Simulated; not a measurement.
# HfC (model cell, started as zinc blende): phonon inputs changed

Aim: a phonon run on HfC (model cell, started as zinc blende) at the usual settings, then tests of other inputs against it.

Program: an electronic-structure code. Level of theory: DFT PBEsol, scalar-relativistic, plane waves, PAW. Results are calculated unless marked as measured.

The structure was built from a prototype and need not be the compound's stable phase.

## 1. The structure

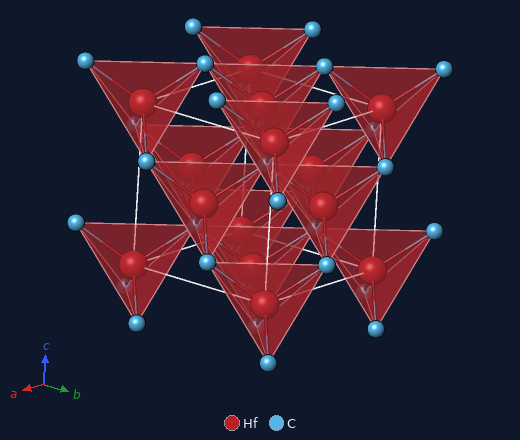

The cell as given, from a free direction (hafnium red, carbon blue). This picture shows the conventional cell, with its axes. Some periodic images of atoms are drawn too.

## 2. Linear response at the zone centre

The cell comes from relaxations at this level that are not shown. The zone centre comes first: it holds the modes that light can see, as far as symmetry allows. No field response is asked.

Contents of input.yaml:

```yaml
crystal:
  lattice:
    - [0.0, 2.4979497977, 2.4979497977]
    - [2.4979497977, 0.0, 2.4979497977]
    - [2.4979497977, 2.4979497977, 0.0]
  atoms:
    - { symbol: Hf, position: [0.0, 0.0, 0.0] }
    - { symbol: C, position: [0.25, 0.25, 0.25] }
kpoints:
  mp_grid: { grid: [12, 12, 12] }
hamiltonian:
  xc: pbesol
scf:
  occupations: { method: gaussian, width: 0.01 }
output:
  eigenvalues: true
phonons:
  method: dfpt
```

Run with:

```bash
$ dft run input.yaml --threads 4 --pin off --max-ram 7168MiB --backend cpu --events-out ev --progress --plain --runs-dir out
```

Numbers of over 12 decimals in the logs are rounded to 6 here.

The program printed:

```text
zone centre: on kpoints.mp_grid the ground state, and the responses unless they are solved on pairs of k-points, stand on 163 of the mesh's 1728 k-points, reduced under 8 symmetry operations, with k and −k counted as one. Each operation leaves every solved displacement unchanged or reverses it
Engine: dft, aarch64-unknown-linux-gnu
Pseudopotentials: kind: paw
Pseudopotential: Hf, paw, valence charge 26, recommended cutoff 420 eV (normal), Hf.paw
Pseudopotential: C, paw, valence charge 4, recommended cutoff 420 eV (normal), C.paw
Functional definition: PBEsol
  exchange = pbesol_x
  correlation = pbesol_c
Crystal: 2 atoms, lattice volume = 31.173 Å³
Basis set: ecut = 420 eV, 609 PW (Γ), exchange–correlation on 48×48×48 points (8 copies of the dense FFT grid, shifted against one another)
Bands: 19, of which v1, the nominal top of the filled ones, is band 15 counted from 1 (14 counted from 0)
Symmetry: 24 space group operations
k-points: 163 of 1728 (irreducible under 8 space group operations, time reversal used)
Non-local potential: Hf, projectors of the file, l = 0: 3, l = 1: 2, l = 2: 2, l = 3: 3
Non-local potential: C, projectors of the file, l = 0: 2, l = 1: 2, l = 2: 1
PAW form: soft (Blöchl's): semilocal exchange-correlation on the pseudo side does not see the compensation charge
PAW frozen core: Hf, regenerated for the run's functional, and the local potential with it (the file was generated under x = pbe(κ = 0.804, μ = 0.219515), c = pbe(β = 0.066725))
PAW frozen core: C, regenerated for the run's functional, and the local potential with it (the file was generated under x = pbe(κ = 0.804, μ = 0.219515), c = pbe(β = 0.066725))
PAW one-centre angular grid: Hf, 590 points (default); XC on 64 Gauss nodes
PAW one-centre angular grid: C, 110 points (default); XC on 64 Gauss nodes
Initial density: superposition of atomic densities (neutral atoms: chi_scale 0, normalization atom), corrected by the library's trained network
Initial wavefunctions: pseudopotential atomic-orbital guess
Functional: x = pbesol(κ = 0.804, μ = 0.123457), c = pbesol(β = 0.046)
SCF iter   1: F=—  HF=-15845.246569 eV  |F-HF|=—  |Δ(HF+E_count)|=         —  Δρ=5.42e-3  dr2=1.54e-2  ethr=1.77e-3  ⟨swp⟩=4.8  Hψ=12627  notcnv=0
preconditioner: auto → none  [insulator: Δε(μ)=0.260 eV  Ē_g=17.429 eV  σ=0.010 eV  W_gap=1.00  n_scr=14 (ndim 8)  ℏωp=35.2 eV  f_vac=0.000  D(μ)=0.00/eV (n_scr^D=0)  ε∞_Penn≈5.1]
SCF iter   2: F=—  HF=-15845.243795 eV  |F-HF|=—  |Δ(HF+E_count)|=   2.77e-3  Δρ=1.77e-3  dr2=9.42e-4  ethr=5.13e-5  ⟨swp⟩=2.0  Hψ=5678  notcnv=0
SCF iter   3: F=—  HF=-15845.243773 eV  |F-HF|=—  |Δ(HF+E_count)|=   2.21e-5  Δρ=4.80e-4  dr2=4.34e-5  ethr=3.14e-6  ⟨swp⟩=2.0  Hψ=4185  notcnv=0
SCF iter   4: F=—  HF=-15845.243786 eV  |F-HF|=—  |Δ(HF+E_count)|=   1.36e-5  Δρ=3.88e-5  dr2=2.00e-7  ethr=1.45e-7  ⟨swp⟩=2.2  Hψ=3959  notcnv=0
SCF iter   5: F=—  HF=-15845.243785 eV  |F-HF|=—  |Δ(HF+E_count)|=   1.31e-6  Δρ=1.11e-5  dr2=2.51e-8  ethr=6.67e-10  ⟨swp⟩=2.0  Hψ=5496  notcnv=0
SCF iter   6: F=—  HF=-15845.243785 eV  |F-HF|=—  |Δ(HF+E_count)|=   6.16e-8  Δρ=3.08e-6  dr2=1.11e-9  ethr=8.38e-11  ⟨swp⟩=2.1  Hψ=5566  notcnv=0
SCF iter   7: F=—  HF=-15845.243785 eV  |F-HF|=—  |Δ(HF+E_count)|=   1.41e-9  Δρ=5.70e-7  dr2=3.55e-11  ethr=3.70e-12  ⟨swp⟩=2.7  Hψ=5747  notcnv=0
SCF iter   8: F=-15845.243785 eV  HF=-15845.243785 eV  |F-HF|=5.46e-12  |Δ(HF+E_count)|=  2.73e-11  Δρ=9.76e-8  dr2=1.68e-12  ethr=1.00e-12  ⟨swp⟩=5.8  Hψ=14641  notcnv=0
SCF 1 converged in 8 iterations: F = -15845.243785 eV  dr2 = 1.68e-12
  greatest PAW one-centre occupation: 0.998 electrons in one spin orbital (limit 2), on the Hf atom at site 0 (counted from 0), in its partial waves of l = 0
DFPT response loops at Γ: preconditioner auto → none (the input reference at scf.mixing.eps_inf says where Resta's filter doesn't serve); β = 0.50; Broyden in place of MSR1
SCF converged after 8 iterations
Free energy (F): -15845.243785 eV
Harris-Foulkes:  -15845.243785 eV  (|F-HF|=5.46e-12)
Internal energy: -15845.243785 eV  (E = F + TS)
E sigma→0 (E₀):  -15845.243785 eV
Fermi energy:    15.230142 eV
--- Per-component energies (eV) ---
  E_band       = -28.438995
  E_kinetic    = 512.352746
  E_local      = -5757.869509  (includes V_loc(G=0)·N_el)
  E_nonlocal   = -1210.483915
  E_hartree    = 2670.668112
  E_xc         = -345.486313
  E_vxc        = -325.364463  (∫ρ·V_xc dr)
  E_paw        = -6902.949433  (= ΣΔE_a)
  E_vpaw       = 1411.589816  (= ΣTr[D̂ρ^β])
  E_aug_tail   = 0.000006  (compensation charges beyond the density's cutoff)
  E_ewald      = -4812.747670
  E_core_change = 1.272192  (= ΣΔE_core)
  E_smearing   = -0.000000  (= −TS)
  E_closure    = 0.000000  (closes the sum)
  Σ components = -15845.243785   (vs F -15845.243785, Δ=0.00e0)
--- Band table (eV; the first three rows and the last of 163) ---
  k-point 0: bands = [... 11 lower, 4.8206, 12.7610, 12.7610, 12.7610, 18.5001, 18.7280, 18.7280, 24.3988]
  k-point 1: bands = [... 11 lower, 4.8903, 12.5931, 12.8219, 12.8219, 18.6247, 18.6247, 18.8454, 24.1874]
  k-point 2: bands = [... 11 lower, 5.1103, 12.2402, 12.9784, 12.9784, 18.4410, 18.4410, 19.6447, 23.7808]
  k-point 162: bands = [... 11 lower, 6.8287, 12.1731, 13.0980, 15.1377, 15.3226, 18.6849, 20.2732, 21.6646]
--- Phonons (Γ-DFPT): 2 representative perturbations + reference, on 163 of 1728 k-points (Σ response iterations 6) ---
  k mesh reduced under 8 symmetry operations, with k and −k counted as one. Each operation leaves every solved displacement unchanged or reverses it
  ASR residual: 8.313e-5 → 0.000e0 eV/Å²; symmetrization residual: 3.189e-7 eV/Å²
  ASR residual per site (eV/Å²): 8.31e-5 1.69e-5
  Γ frequencies (cm⁻¹): 0.00 0.00 0.00 558.14 558.14 558.14
  non-analytic LO–TO correction: not included (Born effective charges unavailable; polar crystals: no LO–TO splitting at Γ)
```

It took 7.8 s on 4 threads of Arm Neoverse V2, shared host; peak memory 0.58 GiB.

Reading the cycles: dr2 is the Hartree energy of the density residual (eV), the measure of convergence; HF is the Harris–Foulkes estimate of the energy, which meets the free energy F at convergence.

This step gave:

```
gap on the k-mesh                                       : 0.1849 eV
volume per atom                                         : 15.59 Å³
sum-rule residual before enforcement                    : 8.31e-5 eV/Å²
point group                                             : -43m
highest optical mode at the zone centre (no LO-TO term) : 558.1 cm⁻¹
lowest optical zone-centre mode                         : 558.1 cm⁻¹
```

Without the LO-TO term. Patterns of degenerate modes are one choice out of their space. The modes at Γ (shares of kinetic energy by element, %):

| mode | frequency (cm⁻¹) | symmetry | Hf % | C % |
| --- | --- | --- | --- | --- |
| 1 | 0.0 | acoustic | 94 | 6 |
| 2 | 0.0 | acoustic | 94 | 6 |
| 3 | 0.0 | acoustic | 94 | 6 |
| 4 | 558.1 | T2 | 6 | 94 |
| 5 | 558.1 | T2 | 6 | 94 |
| 6 | 558.1 | T2 | 6 | 94 |

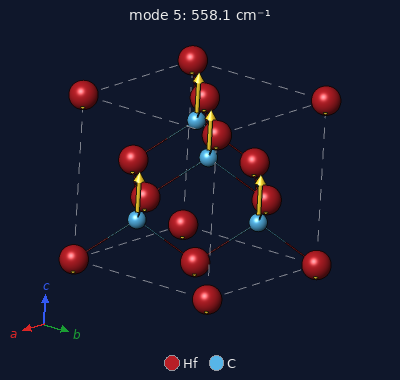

Displacement patterns of mode 5 at Γ; arrows are exaggerated. Bonds to atoms that aren't drawn are left out. Some periodic images of atoms are drawn too.

Before it was imposed, the acoustic sum rule was missed by 8.3e-5 eV/Å². Small misses are needed for a sound result but don't prove that mesh and cutoff are converged. The lowest optical mode is real, 558 cm⁻¹.

## 3. Response at finite wavevector

Stability and thermal properties need the whole zone. Linear response on a 4×4×4 q mesh gives force constants as far as a supercell of that size would.

Edit input.yaml of step 2 so:

```diff
@@ -18 +18,8 @@
   method: dfpt
+  qmesh: [4, 4, 4]
+  temperatures: { t_max: 1000, t_step: 50 }
+  qpath:
+    path:
+      - [[0.0, 0.0, 0.0], [-0.5, -0.5, 0.0], [-0.375, -0.375, 0.25]]
+      - [[-0.375, 0.0, 0.375], [0.0, 0.0, 0.0], [0.0, 0.0, 0.5], [-0.5, -0.25, 0.25], [-0.5, -0.5, 0.0]]
+    npoints: 10
```

The program printed:

```text
Warning: phonons: the dynamical matrix that this run interpolates holds no multipole term above the dipole-dipole one, and a site of this crystal is no centre of inversion, so its interpolated transverse optical and acoustic branches and sound speeds can stay off near Gamma, and the density of states and the thermodynamics with them. What a run solves at a wave vector of phonons.qpoints, Gamma apart, where the deck admits one, is free of this, and under fd what a larger phonons.supercell samples
[...]
Crystal: 2 atoms, lattice volume = 31.173 Å³
Basis set: ecut = 420 eV, 609 PW (Γ), exchange–correlation on 48×48×48 points (8 copies of the dense FFT grid, shifted against one another)
Bands: 19, of which v1, the nominal top of the filled ones, is band 15 counted from 1 (14 counted from 0)
Symmetry: 24 space group operations
k-points: 72 of 1728 (time reversal used)
[...]
SCF iter   1: F=—  HF=-15845.246577 eV  |F-HF|=—  |Δ(HF+E_count)|=         —  Δρ=5.42e-3  dr2=1.54e-2  ethr=1.77e-3  ⟨swp⟩=4.8  Hψ=5588  notcnv=0
[...]
SCF iter   8: F=-15845.243785 eV  HF=-15845.243785 eV  |F-HF|=3.64e-12  |Δ(HF+E_count)|=  1.46e-10  Δρ=4.72e-8  dr2=4.62e-13  ethr=1.00e-12  ⟨swp⟩=6.4  Hψ=7036  notcnv=0
SCF 1 converged in 8 iterations: F = -15845.243785 eV  dr2 = 4.62e-13
[...]
iter 1 solved again at ethr=3.15e-8 eV; its pass at ethr=3.10e-3 eV (dr2=9.44e-6 eV) is discarded
SCF iter   1: F=—  HF=-15845.243786 eV  |F-HF|=—  |Δ(HF+E_count)|=         —  Δρ=5.95e-7  dr2=1.59e-10  ethr=3.15e-8  ⟨swp⟩=3.3  Hψ=9754  notcnv=0
eigensolver tolerance schedule: the retry pair's looser diagonalisation over-reported the residual by 59329.77 of it (diagonalisation noise at 1.52 of the residual, at the tolerance the schedule requests for it); recorded, not acted on — ethr = c·dr2/N_el stays at c = 1.0e-1
[...]
SCF iter   2: F=—  HF=-15845.243785 eV  |F-HF|=—  |Δ(HF+E_count)|=   1.01e-6  Δρ=5.34e-7  dr2=1.26e-10  ethr=1.00e-12  ⟨swp⟩=3.3  Hψ=3491  notcnv=0
[...]
SCF iter   9: F=-15845.243785 eV  HF=-15845.243785 eV  |F-HF|=1.27e-11  |Δ(HF+E_count)|=  7.28e-12  Δρ=1.35e-8  dr2=8.17e-14  ethr=1.00e-12  ⟨swp⟩=1.0  Hψ=3024  notcnv=0
SCF 2 converged in 9 iterations: F = -15845.243785 eV  dr2 = 8.17e-14
k-points: 280 of 1728 (irreducible under 4 space group operations, time reversal used)
[...]
SCF iter   4: F=-15845.243785 eV  HF=-15845.243785 eV  |F-HF|=3.27e-11  |Δ(HF+E_count)|=  1.64e-11  Δρ=2.66e-7  dr2=3.41e-11  ethr=1.00e-12  ⟨swp⟩=4.5  Hψ=15756  notcnv=0
SCF 3 converged in 4 iterations: F = -15845.243785 eV  dr2 = 3.41e-11
NSCF: frozen V_eff on 280 k-points
[...]
k-points: 621 of 4096 (irreducible under 4 space group operations, time reversal used)
[...]
SCF iter   5: F=-15845.243703 eV  HF=-15845.243703 eV  |F-HF|=2.73e-11  |Δ(HF+E_count)|=  6.48e-10  Δρ=4.34e-7  dr2=4.11e-11  ethr=1.00e-12  ⟨swp⟩=6.2  Hψ=46967  notcnv=0
SCF 4 converged in 5 iterations: F = -15845.243703 eV  dr2 = 4.11e-11
[...]
DFPT response loops at q = (0, 0, 0.25) (fractional): preconditioner auto → Resta (q_TF=auto, 2.711 Å⁻¹)  ε∞=18.0 (no band partly filled); β = 1.00, the filter's whole step (`scf.mixing.beta` (0.50) is not read by the response loops at its default; to damp them type it under 1.00, their step now; it binds the ground state too); Broyden in place of MSR1
[...]
SCF converged after 8 iterations
Free energy (F): -15845.243785 eV
[...]
Internal energy: -15845.243785 eV  (E = F + TS)
E sigma→0 (E₀):  -15845.243785 eV
Fermi energy:    15.230142 eV
[...]
--- Band table (eV; the first three rows and the last of 72) ---
  k-point 0: bands = [... 11 lower, 4.8206, 12.7610, 12.7610, 12.7610, 18.5001, 18.7280, 18.7280, 24.3988]
  k-point 1: bands = [... 11 lower, 4.8903, 12.5931, 12.8219, 12.8219, 18.6247, 18.6247, 18.8454, 24.1874]
  k-point 2: bands = [... 11 lower, 5.1103, 12.2402, 12.9784, 12.9784, 18.4410, 18.4410, 19.6447, 23.7808]
  k-point 71: bands = [... 11 lower, 6.8287, 12.1731, 13.0980, 15.1377, 15.3226, 18.6849, 20.2732, 21.6646]
--- Phonons (Γ-DFPT): 2 representative perturbations + reference (Σ response iterations 6) ---
  ASR residual: 4.043e-5 → 0.000e0 eV/Å²; symmetrization residual: 3.198e-7 eV/Å²
  ASR residual per site (eV/Å²): 4.04e-5 1.59e-5
  Γ frequencies (cm⁻¹): 0.00 0.00 0.00 558.14 558.14 558.14
  Unit cell's response to a homogeneous field, on a k mesh of 16×16×16: 1 representative field direction (Σ response iterations 7)
  ε∞ (high-frequency dielectric tensor):
       21.272018     0.000000    -0.000000
       -0.000000    21.272018    -0.000000
        0.000000    -0.000000    21.272018
  ε⁰ (static dielectric tensor): not given — the deck does not say what the cell's rigid motions are, and on a molecule in a box or a wire the rigid rotations would enter the sum over the modes at Γ. For a crystal or a slab, whose only rigid motions are the translations, set phonons.rigid_motions: translations.
  Born effective charges Z* (e; rows j = field, columns β = displacement):
    site 0:
         4.15731    0.00000    0.00000
        -0.00000    4.15731    0.00000
        -0.00000   -0.00000    4.15731
    site 1:
        -4.15731   -0.00000   -0.00000
         0.00000   -4.15731   -0.00000
         0.00000    0.00000   -4.15731
  Z* charge neutrality: 2.742e-5 e pre-enforcement
  k-mesh period / interband length: 56.5 Å / 3.59 Å = 15.75 at k = (0.0000, 0.4375, 0.4375), direct gap 0.604 eV — 14 or more, which is no proof of convergence
  optical modes at Γ without the LO–TO term, one row a degenerate level:
      ω (cm⁻¹)  modes    IR ((D/Å)²/amu)
        558.14      3           106.2951
  optical modes at Γ + LO–TO along q̂ = [1.0000, 0.0000, 0.0000]:
      ω (cm⁻¹)  modes    IR ((D/Å)²/amu)
        558.14      2            70.8634
        652.29      1            35.4317
  optical modes at Γ + LO–TO along q̂ = [0.0000, 1.0000, 0.0000]:
      ω (cm⁻¹)  modes    IR ((D/Å)²/amu)
        558.14      2            70.8634
        652.29      1            35.4317
  optical modes at Γ + LO–TO along q̂ = [0.0000, 0.0000, 1.0000]:
      ω (cm⁻¹)  modes    IR ((D/Å)²/amu)
        558.14      2            70.8634
        652.29      1            35.4317
--- Phonons (arbitrary-q DFPT): 8 irreducible q on the 4×4×4 mesh ---
  q = [0.0000, 0.0000, 0.0000] (star 1, of the zone-centre solve; hermiticity 4.96e-8, symmetrization 5.62e-13): -0.00 0.00 0.00 558.14 558.14 558.14
  q = [0.0000, 0.0000, 0.2500] (star 8, 2 solved perturbations on 936 of 1728 k-point pairs; hermiticity 1.64e-8, symmetrization 2.23e-9): 48.94 48.94 133.41 547.62 547.62 677.50
[...]
q = [0.0000, 0.2500, 0.2500] (star 6, 4 solved perturbations in 1608 linear systems a pass and spin channel, the states on 510 of 1728 k-point pairs; hermiticity 4.67e-8, symmetrization 2.15e-8): 82.08 82.08 132.95 507.73 507.73 682.02
[...]
sum rule: each row above includes the acoustic sum rule's correction from the zone centre's row sums; it moved no ω² by more than (0.60 cm⁻¹)²
  mesh force constants: q→R imaginary residual 1.25e-18; ASR residual 4.043e-5 → 0.000e0 eV/Å²; symmetrization residual 1.421e-14 eV/Å²
  interpolated dispersion: 63 rows × 6 modes
  density of states and harmonic sums: on the 24×24×24 q-mesh, interpolated from the force constants of a 4×4×4 supercell (with the dipole–dipole term)
  largest difference from the sums on the solved wave vectors: F 1.18e-2 eV, S 1.59e-5 and C_V 4.00e-6 eV/K
  zero-point energy: 0.127982 eV/cell   skipped modes (ω ≤ 0): 3   left out of the sums: 3.62e-5 of the cell's modes: C_V's classical limit lies that fraction below 3 k_B per atom; for a crystal, a wire or a layer, F and S can be off by more, and a phonons.interpolated_qmesh denser along its periods is the remedy for the sampling
```

The job ended after 4.2 min (4 threads; peak memory 2.6 GiB; 16 min of CPU time).

Numbers from this step:

- sum-rule residual before enforcement: 4.04e-5 eV/Å²
- lowest frequency on the path: 0 cm⁻¹
- highest frequency on the path or at a solved wavevector: 682.7 cm⁻¹
- mean frequency: 344.1 cm⁻¹
- Debye temperature (second moment): 767 K
- logarithmic mean frequency: 253.9 cm⁻¹
- lowest mode on the q mesh (acoustic modes at Γ apart): 48.94 cm⁻¹
- zero-point energy per atom: 63.99 meV
- heat capacity at 300 K: 19.1 J/(mol atoms K)
- vibrational entropy at 300 K: 23.47 J/(mol atoms K)
- edges of the widest gap between branches, on path and mesh: 192.3, 459.1 cm⁻¹

Frequencies (cm⁻¹) solved at each irreducible wavevector; negative means imaginary. Frequencies by wavevector, by row:

```
q in reciprocal lattice units  star  mode 1  mode 2  mode 3  mode 4  mode 5  mode 6
                        0 0 0     1       0       0       0   558.1   558.1   558.1
                     0 0 0.25     8    48.9    48.9   133.4   547.6   547.6   677.5
                     0 0 -0.5     4    76.5    76.5   190.8   539.3   539.3   667.2
                  0 0.25 0.25     6    82.1    82.1   132.9   507.7   507.7     682
                  0 0.25 -0.5    24   105.8     131   179.3   499.3   513.1   667.3
                 0 0.25 -0.25    12    79.6   130.8   166.6   514.9   520.4     663
                  0 -0.5 -0.5     3   129.2   129.2   192.3   459.1   459.1   677.6
              0.25 -0.5 -0.25     6   140.7   147.2   176.9   462.9   505.3   656.8
```

Symmetry leaves 8 wavevectors to solve. The lowest mode among them, the acoustic zeros apart, lies at q = (0, 0, 0.25) and is real, 48.9 cm⁻¹.

(Part 1 of 2 ends here.)

[Logs are printed without paths, hosts, clocks, repeated set-up lines and the standing remarks that a program may print on its own settings, such as how far it seeks lower states.]

[Hosts, paths, dates, database ids (printed as entryN), source tags and the programs' standing remarks are cut or masked in the printed files.]
